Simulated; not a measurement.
# Pd(111) / 1 layer Pt(111) / Pd(111): conductance against the plane-wave cutoff, part 2 of 2

Wanted: the least effort in the plane-wave cutoff that serves for the transmission of Pd(111) / 1 layer Pt(111) / Pd(111).

unnamed code; plane-wave DFT, PBE, PAW files; ballistic transport by layer matching (Landauer), zero bias.

So far: Starting point; Rung 1; Rung 2; Rung 3; Rung 4; Rung 5.

## 7. Rung 6

This rung of a ladder sets the plane-wave cutoff to 420 eV.

File input.yaml:

```yaml
crystal:
  lattice:
    - [2.7505039575, 0.0, 0.0]
    - [-1.3752519787, 2.3820063004, 0.0]
    - [0.0, 0.0, 20.2678765369]
  atoms:
    - { symbol: Pd, position: [0.0, 0.0, 0.0554023771] }
    - { symbol: Pd, position: [0.3333333333, 0.6666666667, 0.1662071312] }
    - { symbol: Pd, position: [0.6666666667, 0.3333333333, 0.2770118854] }
    - { symbol: Pd, position: [0.0, 0.0, 0.3878166396] }
    - { symbol: Pt, position: [0.3333333333, 0.6666666667, 0.5] }
    - { symbol: Pd, position: [0.6666666667, 0.3333333333, 0.6121833604] }
    - { symbol: Pd, position: [0.0, 0.0, 0.7229881146] }
    - { symbol: Pd, position: [0.3333333333, 0.6666666667, 0.8337928688] }
    - { symbol: Pd, position: [0.6666666667, 0.3333333333, 0.9445976229] }
kpoints:
  mp_grid: { grid: [13, 13, 2] }
hamiltonian:
  xc: pbe
scf:
  occupations: { method: fermi_dirac, width: 0.1 }
output:
  transmission:
    leads: [[0, 1]]
    kmesh: [20, 20]
    e_range: [-0.27, 0.27]
    de: 0.036
basis:
  ecutwfc: 420
```

Run with:

```
$ dft run input.yaml --threads 4 --pin off --max-ram 8192MiB --backend cpu --events-out ev --progress --plain --runs-dir out
```

Numbers of over 12 decimals in the logs are rounded to 6 here.

What it wrote:

```text
[...]
Crystal: 9 atoms, lattice volume = 132.789 Å³
Basis set: ecut = 420 eV, 2605 PW (Γ)
Bands: 98, of which v1, the nominal top of the filled ones, is band 81 counted from 1 (80 counted from 0)
Symmetry: 12 space group operations
[...]
k-points: 42 of 338
[...]
SCF iter   1: F=—  HF=-68306.059244 eV  |F-HF|=—  |Δ(HF+E_count)|=         —  Δρ=4.03e-3  dr2=1.11e-1  ethr=1.77e-3  ⟨swp⟩=5.3  Hψ=14358  notcnv=0  defer=156
[...]
SCF iter   8: F=-68306.059390 eV  HF=-68306.059390 eV  |F-HF|=8.12e-9  |Δ(HF+E_count)|=   1.16e-9  Δρ=1.54e-6  dr2=1.00e-8  ethr=6.17e-11  ⟨swp⟩=1.0  Hψ=8120  notcnv=0
SCF 1 converged in 8 iterations: F = -68306.059390 eV  dr2 = 1.00e-8
[...]
transmission: 150 of 1496 steps passed
transmission: 300 of 1496 steps passed
[...]
transmission: 1496 of 1496 steps passed
SCF converged after 8 iterations
Free energy (F): -68306.059390 eV
[...]
Internal energy: -68305.522240 eV  (E = F + TS)
E sigma→0 (E₀):  -68305.790815 eV
Entropy (-TS):   -0.537151 eV (-59.683 meV/atom)
Fermi energy:    20.318461 eV
[...]
--- Band table (eV; the first three rows and the last of 42) ---
  k-point 0: bands = [... 77 lower, 19.0565, 19.0797, 19.0797, 19.6235, 19.6235, 19.6698, 19.6698, 20.1758, ... 13 higher]
  k-point 1: bands = [... 77 lower, 19.2985, 19.2985, 19.3381, 19.3381, 19.4321, 19.5702, 19.9431, 19.9431, ... 13 higher]
  k-point 2: bands = [... 77 lower, 19.1111, 19.1233, 19.2812, 19.3317, 19.3722, 19.4649, 19.8968, 19.9535, ... 13 higher]
  k-point 41: bands = [... 77 lower, 20.0685, 20.1141, 20.1578, 20.3290, 24.7699, 25.1249, 25.6294, 25.6902, ... 13 higher]
--- Transmission ---
  basis      : 55 plane waves across, 34 finite elements along
  points     : 44, standing for a mesh of 20 x 20
[...]
filled         : 45.8 meV over the level at which it is neutral
    channels       : 1.292500e0 a spin
[...]
slowest decay  : 0.1750 /Å at (0.3500, 0.3000)
  junction   : crystal 0 to crystal 0, 0.70 to 18.72 Å
    transmission   : 1.099084e0 a spin
[...]
resistance     : 1.1274e-4 Ω µm² beyond half of each lead's own
```

The job ended after 24 s (4 threads of AMD EPYC 9R14 (Zen 4), shared host; peak memory 0.84 GiB; 81 s of CPU time).

This step gave:

| Property | Result |
| --- | --- |
| free energy | -68306.0594 eV |
| energy at zero smearing | -68305.7908 eV |
| Fermi energy | 20.32 eV |
| cell area | 6.552 Å² |
| step of the lead's potential | 1 meV |
| ballistic conductance of the lead | 1.57e15 S/m² |
| estimated errors of the lead's conductance | 0, 5, 15.2 % (band edges, k-mesh, distance from neutral) |
| lead conductance per cell | 1.324 G₀ |
| conductance of the junction | 1.33e15 S/m² |
| junction conductance per cell | 1.125 G₀ |
| estimated errors of the junction's conductance | 0.8, 0.8, 4.5, 1, 17 % (energy step, band edges, k-mesh, leads' steps, distance from neutral) |
| area resistance that the stack adds (contact term taken off, spin by spin) | 0.1127 fΩ m² |

Per spin. Transmission, zone mean against energy, zero at the Fermi level:

| energy (eV) | transmission, zone mean |
| --- | --- |
| -0.270 | 1.77 |
| -0.234 | 1.82 |
| -0.198 | 1.81 |
| -0.162 | 1.86 |
| -0.126 | 1.74 |
| -0.090 | 1.48 |
| -0.054 | 1.35 |
| -0.018 | 1.16 |
| 0.018 | 1.10 |
| 0.054 | 0.872 |
| 0.090 | 0.791 |
| 0.126 | 0.735 |
| 0.162 | 0.706 |
| 0.198 | 0.612 |
| 0.234 | 0.538 |
| 0.270 | 0.464 |

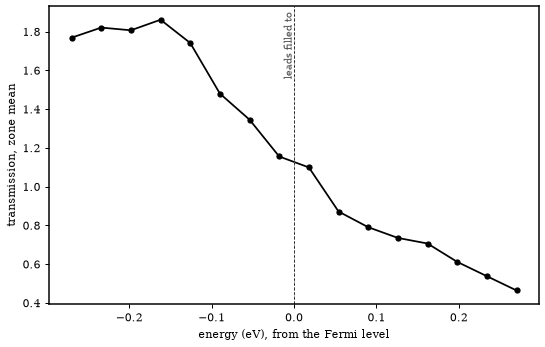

Transmission, zone mean, plotted against energy.

The lead's potential steps by 1 meV from period to period, small in itself. The program estimates the junction's conductance to 4.5 % from the k-mesh, 17 % from the leads' distance from neutral and 1 % from their steps.

## 8. Rung 7

This rung of a ladder sets the plane-wave cutoff to 500 eV.

Changes to input.yaml since step 7:

```diff
@@ -28,2 +28,2 @@
 basis:
-  ecutwfc: 420
+  ecutwfc: 500
```

What it wrote:

```text
[...]
Crystal: 9 atoms, lattice volume = 132.789 Å³
Basis set: ecut = 500 eV, 3253 PW (Γ)
Bands: 98, of which v1, the nominal top of the filled ones, is band 81 counted from 1 (80 counted from 0)
Symmetry: 12 space group operations
[...]
k-points: 42 of 338
[...]
--- Transmission ---
  basis      : 61 plane waves across, 30 finite elements along
  points     : 44, standing for a mesh of 20 x 20
[...]
filled         : 45.6 meV over the level at which it is neutral
    channels       : 1.292500e0 a spin
[...]
slowest decay  : 0.1749 /Å at (0.3500, 0.3000)
  junction   : crystal 0 to crystal 0, 0.70 to 18.72 Å
    transmission   : 1.099364e0 a spin
[...]
resistance     : 1.1231e-4 Ω µm² beyond half of each lead's own
[key lines of the parts left out:]
SCF converged after 8 iterations
Free energy (F): -68306.079499 eV
Fermi energy:    20.317256 eV
```

It took 28 s on 4 threads; peak memory 0.97 GiB; 99 s of CPU time.

Numbers from this step:

```
free energy                                                                : -68306.0795 eV
energy at zero smearing                                                    : -68305.8109 eV
lead conductance per cell                                                  : 1.325 G₀
junction conductance per cell                                              : 1.127 G₀
estimated errors of the junction's conductance                             : 1.1, 0.5, 4.4, 9.7, 16.9 % (energy step, band edges, k-mesh, leads' steps, distance from neutral)
area resistance that the stack adds (contact term taken off, spin by spin) : 0.1123 fΩ m²
```

Per spin. Table of transmission, zone mean by energy, zero at the Fermi level:

| energy (eV) | transmission, zone mean |
| --- | --- |
| -0.270 | 1.77 |
| -0.234 | 1.82 |
| -0.198 | 1.81 |
| -0.162 | 1.86 |
| -0.126 | 1.74 |
| -0.090 | 1.48 |
| -0.054 | 1.35 |
| -0.018 | 1.16 |
| 0.018 | 1.10 |
| 0.054 | 0.876 |
| 0.090 | 0.791 |
| 0.126 | 0.735 |
| 0.162 | 0.707 |
| 0.198 | 0.614 |
| 0.234 | 0.538 |
| 0.270 | 0.464 |

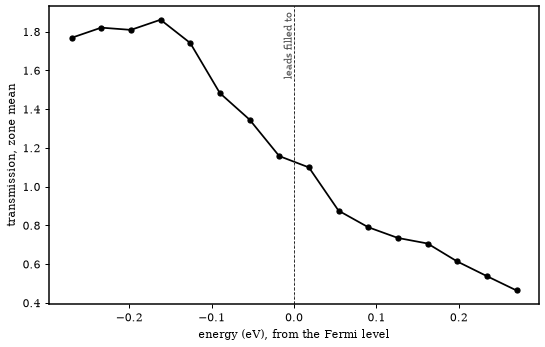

Transmission, zone mean against energy.

The conductance of the junction is 1.3e15 S/m², 0.13 % over the 1.3e15 S/m² of the last finished run, within the error estimates, leads' steps apart, of 17 and 17 %.

## 9. Rung 8

This rung of a ladder sets the plane-wave cutoff to 600 eV.

Changes to input.yaml since step 8:

```diff
@@ -28,2 +28,2 @@
 basis:
-  ecutwfc: 500
+  ecutwfc: 600
```

What it wrote:

```text
[...]
Crystal: 9 atoms, lattice volume = 132.789 Å³
Basis set: ecut = 600 eV, 4497 PW (Γ)
Bands: 98, of which v1, the nominal top of the filled ones, is band 81 counted from 1 (80 counted from 0)
Symmetry: 12 space group operations
[...]
k-points: 42 of 338
[...]
--- Transmission ---
  basis      : 85 plane waves across, 31 finite elements along
  points     : 44, standing for a mesh of 20 x 20
[...]
filled         : 45.5 meV over the level at which it is neutral
    channels       : 1.292500e0 a spin
[...]
slowest decay  : 0.1748 /Å at (0.3500, 0.3000)
  junction   : crystal 0 to crystal 0, 0.70 to 18.72 Å
    transmission   : 1.099498e0 a spin
[...]
resistance     : 1.1224e-4 Ω µm² beyond half of each lead's own
[key lines of the parts left out:]
SCF converged after 8 iterations
Free energy (F): -68306.083576 eV
Fermi energy:    20.317014 eV
```

The job ended after 39 s (4 threads; peak memory 1.1 GiB; 2.3 min of CPU time).

This step gave:

```
free energy                                                                : -68306.0836 eV
energy at zero smearing                                                    : -68305.8150 eV
estimated errors of the lead's conductance                                 : 0, 5, 15.1 % (band edges, k-mesh, distance from neutral)
lead conductance per cell                                                  : 1.326 G₀
estimated errors of the junction's conductance                             : 1, 1.6, 4.4, 1, 16.9 % (energy step, band edges, k-mesh, leads' steps, distance from neutral)
area resistance that the stack adds (contact term taken off, spin by spin) : 0.1122 fΩ m²
```

Per spin. Table of transmission, zone mean by energy, zero at the Fermi level:

| energy (eV) | transmission, zone mean |
| --- | --- |
| -0.270 | 1.77 |
| -0.234 | 1.82 |
| -0.198 | 1.82 |
| -0.162 | 1.87 |
| -0.126 | 1.74 |
| -0.090 | 1.48 |
| -0.054 | 1.35 |
| -0.018 | 1.16 |
| 0.018 | 1.10 |
| 0.054 | 0.879 |
| 0.090 | 0.791 |
| 0.126 | 0.735 |
| 0.162 | 0.707 |
| 0.198 | 0.615 |
| 0.234 | 0.538 |
| 0.270 | 0.464 |

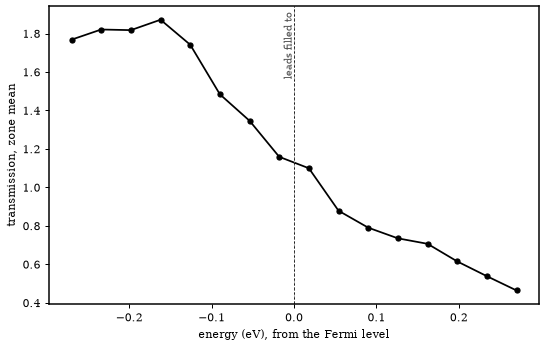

Transmission, zone mean against energy.

The conductance of the junction is 1.3e15 S/m², 0.038 % over the 1.3e15 S/m² of the last finished run, within the error estimates, leads' steps apart, of 17 and 17 %.

## 10. The ladder

Times are for 4 threads of AMD EPYC 9R14 (Zen 4), shared host. The runs compared:

| no. | rung (eV) | conductance of the junction (S/m²) | area resistance that the stack adds (contact term taken off, spin by spin) (fΩ m²) | time | memory (GiB) |
| --- | --- | --- | --- | --- | --- |
| 1 | 420 | 1.33e15 | 0.1127 | 24 s | 0.84 |
| 2 | 500 | 1.33e15 | 0.1123 | 28 s | 0.97 |
| 3 | 600 | 1.33e15 | 0.1122 | 39 s | 1.1 |

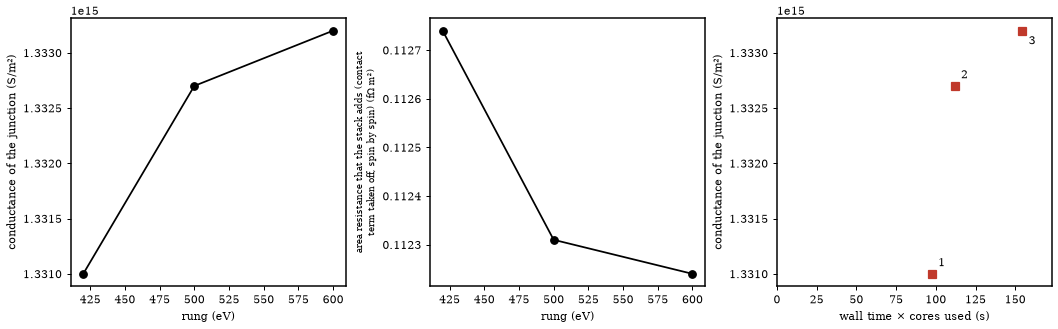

The series as plots; the last panel sets the first result against cost, with the runs numbered as in the table.

The runs together. Transmission, zone mean against energy, zero at the Fermi level:

| energy (eV) | 420 | 500 | 600 |
| --- | --- | --- | --- |
| -0.270 | 1.77 | 1.77 | 1.77 |
| -0.234 | 1.82 | 1.82 | 1.82 |
| -0.198 | 1.81 | 1.81 | 1.82 |
| -0.162 | 1.86 | 1.86 | 1.87 |
| -0.126 | 1.74 | 1.74 | 1.74 |
| -0.090 | 1.48 | 1.48 | 1.48 |
| -0.054 | 1.35 | 1.35 | 1.35 |
| -0.018 | 1.16 | 1.16 | 1.16 |
| 0.018 | 1.10 | 1.10 | 1.10 |
| 0.054 | 0.872 | 0.876 | 0.879 |
| 0.090 | 0.791 | 0.791 | 0.791 |
| 0.126 | 0.735 | 0.735 | 0.735 |
| 0.162 | 0.706 | 0.707 | 0.707 |
| 0.198 | 0.612 | 0.614 | 0.615 |
| 0.234 | 0.538 | 0.538 | 0.538 |
| 0.270 | 0.464 | 0.464 | 0.464 |

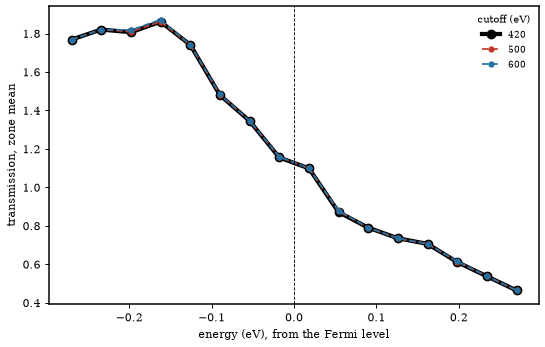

Transmission, zone mean, plotted against energy.

## 11. Outcome

```yaml
conductance_plane_wave_cutoff_420: 1.331×10¹⁵ S/m²
conductance_plane_wave_cutoff_500: 1.333×10¹⁵ S/m²
conductance_plane_wave_cutoff_600: 1.333×10¹⁵ S/m²
```

**Reading.** Over the ladder the conductance spans 176 %. Distance from the last rung (600, 39 s): 150: 54 % in 13 s; 200: 64 % in 20 s; 250: 46 % in 8.1 s; 300: 7.9 % in 13 s; 360: 0.30 % in 17 s; 420: 0.17 % in 24 s; 500: 0.038 % in 28 s. From 360 on, every rung lies within 2 % of the last, at 45 % of its time. That rung is coarser than advised, so other results of it aren't to be trusted. The area resistance, a difference of two terms and so more sensitive, spans 0.112 to 0.113 fΩ m² over the rungs at advised settings. The last rung is a reference, not a proven limit, and errors from the settings that all rungs share don't show in this ladder. Spin-orbit coupling is left out, which matters for Pt. Among the rungs at advised settings, the program's error estimate for the conductance, leads' steps apart, is near 17 %. Pt(111) is compressed by 0.82 % in plane to fit Pd(111).

[Logs are printed without paths, hosts, clocks, repeated set-up lines and the standing remarks that a program may print on its own settings, such as how far it seeks lower states.]

[Hosts, paths, dates, database ids (printed as entryN), source tags and the programs' standing remarks are cut or masked in the printed files.]
